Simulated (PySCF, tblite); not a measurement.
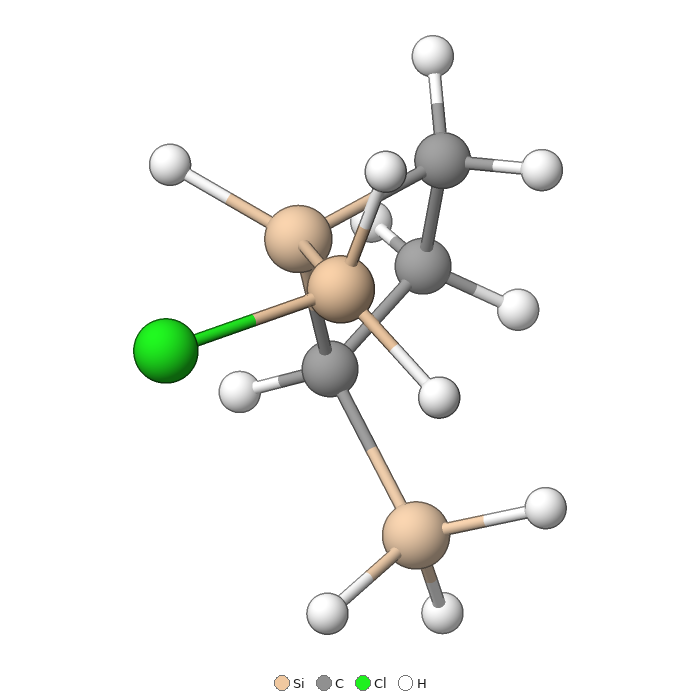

The computed structure is the end point of a GFN2-xTB optimisation. A GFN2-xTB frequency run at this geometry shows a minimum.

Describe the molecule.

Formula C₃H₁₁ClSi₃. Its SMILES string is `[SiH3][C@@H]1CC[Si@@H]1[SiH2]Cl`. Independent rings (smallest set): 1 of 4 members. Among its groups: Si–H bond. The point group is C1. Coordination, clear cases only: 2 Si tetrahedral; 1 C tetrahedral.

More results for the same structure follow; atom numbers are the same in all pictures, views and colours differ.

Ring current

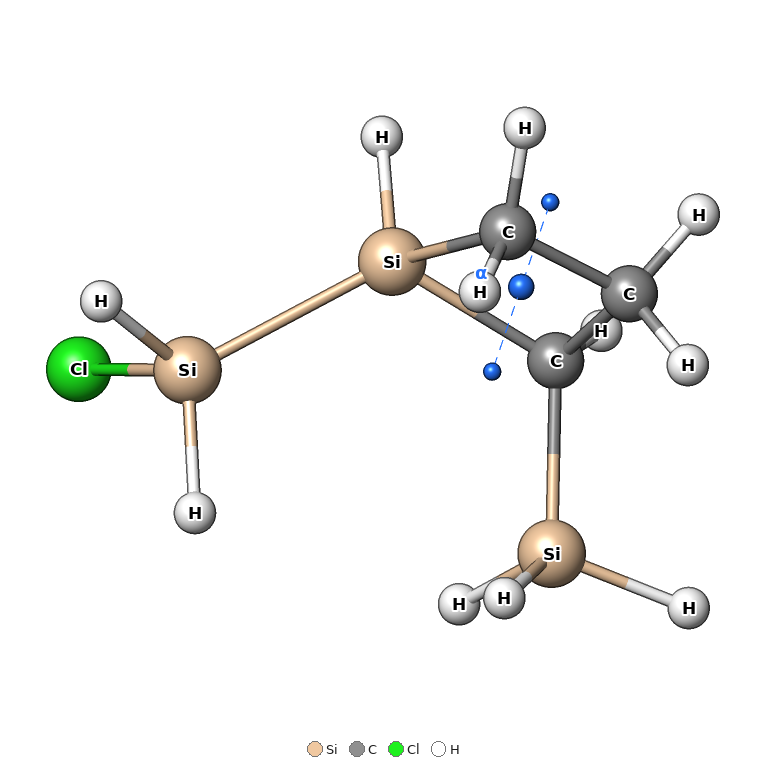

The small points mark where nucleus-independent chemical shifts (NICS) were computed: at the centre of each lettered ring and 1 Å above and below it. A GFN2-xTB frequency run at this geometry shows a minimum. Method: GIAO PBE0/pcSseg-1 NMR shielding, non-relativistic, gas phase (PySCF 2.14.0).

Give NICS(0), NICS(1) and the out-of-plane component NICS(1)zz for each ring (means of the two sides).

```tsv
ring	members	NICS(0)	NICS(1)	NICS(1)zz
α	C3Si	1.0	−0.1	6.4
```

Values in ppm.

Dipole moment

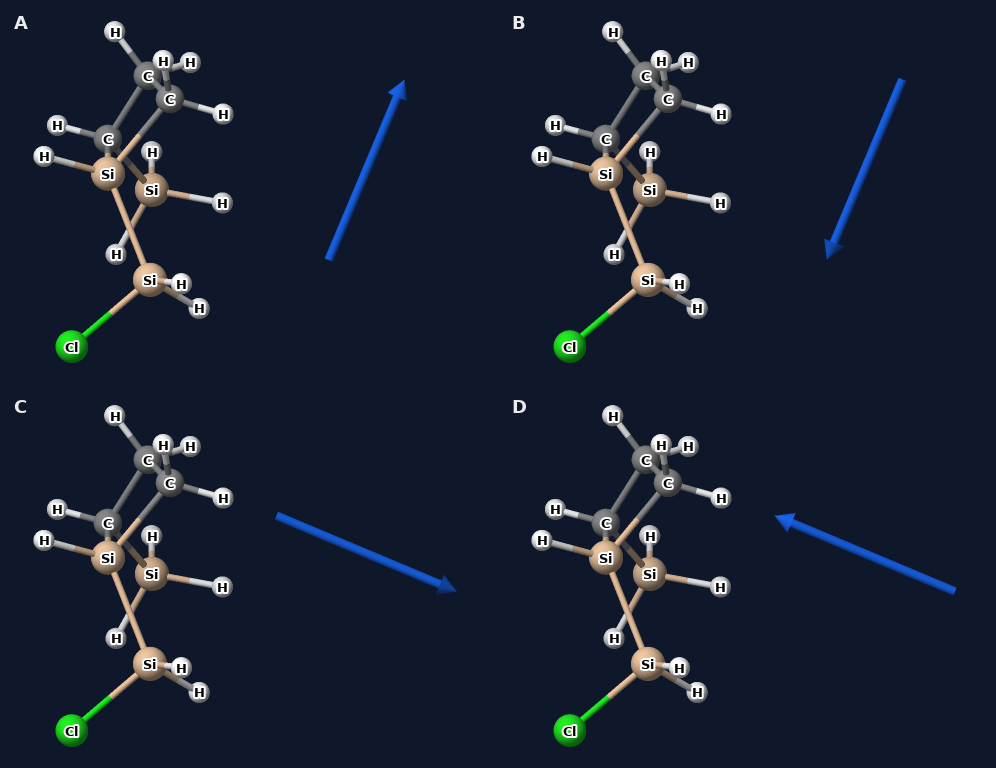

The same molecule four times, each with an arrow. A GFN2-xTB frequency run at this geometry shows a minimum. Level of theory: PBE0/pcSseg-1, gas phase (PySCF 2.14.0).

**Which arrow points along the dipole moment, from the negative to the positive end?**

A. The dipole moment is 2.07 D.

NMR shielding

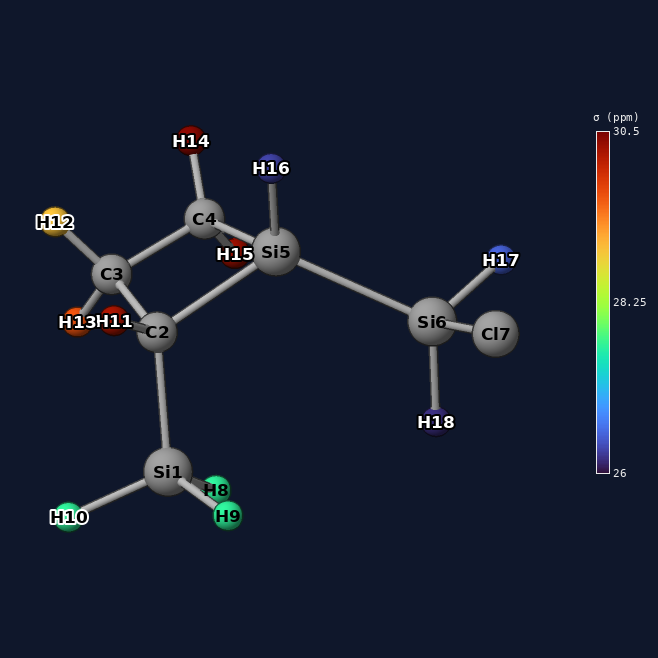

Atoms are coloured by their isotropic NMR shieldings (H only, the others grey). A GFN2-xTB frequency run at this geometry shows a minimum. Properties computed with GIAO PBE0/pcSseg-1 NMR shielding, non-relativistic, gas phase (PySCF 2.14.0).

**Which H atom is the most shielded (lowest chemical shift)?**

H14 (30.41 ppm).

**Which H atom is the least shielded (highest chemical shift)?**

H18 (26.18 ppm).

**How wide is the range of H shifts?**

4.23 ppm.

Give the isotropic NMR shieldings of the H atoms atom by atom.

| atom | σ (ppm) |
| --- | --- |
| H8 | 27.67 |
| H9 | 27.68 |
| H10 | 27.68 |
| H11 | 30.24 |
| H12 | 28.94 |
| H13 | 29.65 |
| H14 | 30.41 |
| H15 | 30.29 |
| H16 | 26.31 |
| H17 | 26.51 |
| H18 | 26.18 |

The geometry is semi-empirical. Around Si such bond lengths and angles can be off by a tenth of an ångström or more and by several degrees, and values that hang on the shape move with them.

Wall-clock with 18 atoms in the input: PBE0/pcSseg-1 NMR shielding in PySCF, 82 s, on one thread of Arm Neoverse N1. Time covers all that its run computed. The hosts were shared, so times are rough.
